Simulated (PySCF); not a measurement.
**Run report: HF, frequency calculation**

HF, computed with RKS PBE0-D4/def2-TZVP, density fitting (PySCF 2.14.0).

The geometry comes from this level: PBE0-D4/def2-TZVP.

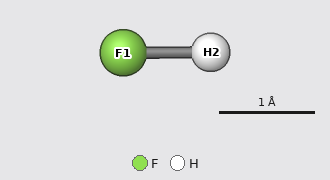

The input geometry (ball-and-stick view, seen on its broad side; atoms are numbered from 1 in the order of the input). Bond lengths as drawn: F–H 0.92 Å.

### Input
```python
import json, numpy as np
from pyscf import gto, scf, dft, mp, cc
EV, BOHR = 27.211386245988, 0.529177210903
mol = gto.M(atom="""
F 2.230874 -0.854799 -1.232746
H 1.751980 -0.866940 -0.447267
""", basis="def2-tzvp", charge=0, spin=0, max_memory=8670, verbose=0)
def mean_field(mol, dm=None):
    mf = dft.RKS(mol, xc="pbe0").density_fit()
    mf.conv_tol = 1e-9; mf.grids.level = 4
    mf.kernel(dm0=dm)
    if not mf.converged: mf = mf.newton().run(mf.mo_coeff, mf.mo_occ)
    assert mf.converged
    return mf
def d4(mol):
    from pyscf.dispersion.dftd4 import DFTD4Dispersion
    real = gto.M(atom=[(mol.atom_pure_symbol(i), mol.atom_coord(i)) for i in range(2)], unit='B', charge=mol.charge, spin=None, basis='def2-svp', verbose=0)
    r = DFTD4Dispersion(real, xc="pbe0", atm=True).get_dispersion(grad=True); return r["energy"], r["gradient"]
def energy_and_gradient(mol, dm=None):
    mf = mean_field(mol, dm); e, g = d4(mol)
    return mf, (mf.e_tot + e) * EV, (mf.nuc_grad_method().kernel()[:2] + g) * EV / BOHR
out = {}
from pyscf.hessian import thermo
mf = mean_field(mol); n = mol.natm; h = mf.Hessian().kernel(); x0 = mol.atom_coords()
for i in range(n):
    for a in range(3):
        g = []
        for s in (1, -1):
            x = x0.copy(); x[i, a] += s * 0.005; g.append(d4(mol.set_geom_(x, unit='B', inplace=False))[1])
        h[i, :, a, :] += (g[0] - g[1]) / 0.01
for i in range(n): h[i, i] -= h[i].sum(0)  # translational sum rule: the analytic Hessian lacks the grid's response
w = thermo.harmonic_analysis(mol, h, imaginary_freq=False)['freq_wavenumber']; r = w[w > 0] * 1.239842e-4; T = [298.15, 498.15, 698.15, 898.15]
print("Vibrations: " + " ".join(f"{a:.2f}" for a in w) + f" cm⁻¹, zero-point energy {r.sum() / 2:.6f} eV")
A = [r.sum() / 2 + 8.617333e-5 * t * np.log(1 - np.exp(-r / 8.617333e-5 / t)).sum() for t in T]
out.update(energy=(mf.e_tot + d4(mol)[0]) * EV, converged=True, hessian=(h.transpose(0, 2, 1, 3).reshape(3 * n, -1) * EV / BOHR**2).round(5).tolist(), temperatures=T, free_energy=A)
out['s2'] = mf.spin_square()[0]; out['nelec'] = mol.nelec
print(f"Total energy {out['energy']:.6f} eV, <S^2> {out['s2']:.4f}")
json.dump(out, open("out.json", "w"), default=float)
```

Hardware: 4 threads of Intel Xeon @ 2.50GHz, 180 GiB of memory available, shared host.

Run as:
```bash
OMP_NUM_THREADS=4 python run.py
```

### Log
```
Vibrations: 4152.66 cm⁻¹, zero-point energy 0.257432 eV
Total energy -2731.803863 eV, <S^2> 0.0000
```

### Results in brief

| quantity | value |
| --- | --- |
| outcome | converged |
| total energy | −2731.8039 eV |
| wall time | 7.2 s (CPU time 18 s) |
| peak memory | 0.42 GiB |
